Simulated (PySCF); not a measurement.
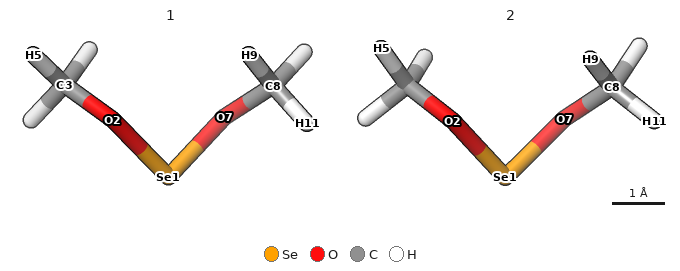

Two geometries of C2H6O2Se, drawn at one scale. One is the start of a relaxation, the other its converged end. Style: stick. Shown face on.

Method: PBE0-D3(BJ)/def2-SVP geometry optimisation, gas phase (PySCF). 

Question: Which of the two is the end point?

Answer: Structure 1 is the relaxed one. The start comes from GFN2-xTB. Its atoms were then displaced at random by about 0.03 Å. The largest moves after the best rigid fit, 0.21 Å, are those of H atoms. By element the largest moves are H 0.21 Å, Se 0.08 Å, C 0.07 Å, O 0.05 Å. Among the contacts that change: C–H 1.025 → 1.103 Å, C–H 1.155 → 1.101 Å, C–O 1.369 → 1.412 Å, O–Se 1.765 → 1.791 Å. Bond angles that change, for instance: O–C–H 120.5° → 111.5°, H–C–H 103.8° → 109.0°, O–C–H 116.0° → 111.5°. The energy falls by 0.352 eV in 8 geometry steps. Cost: 47 s on 1 thread of Arm Neoverse V1 (shared host).
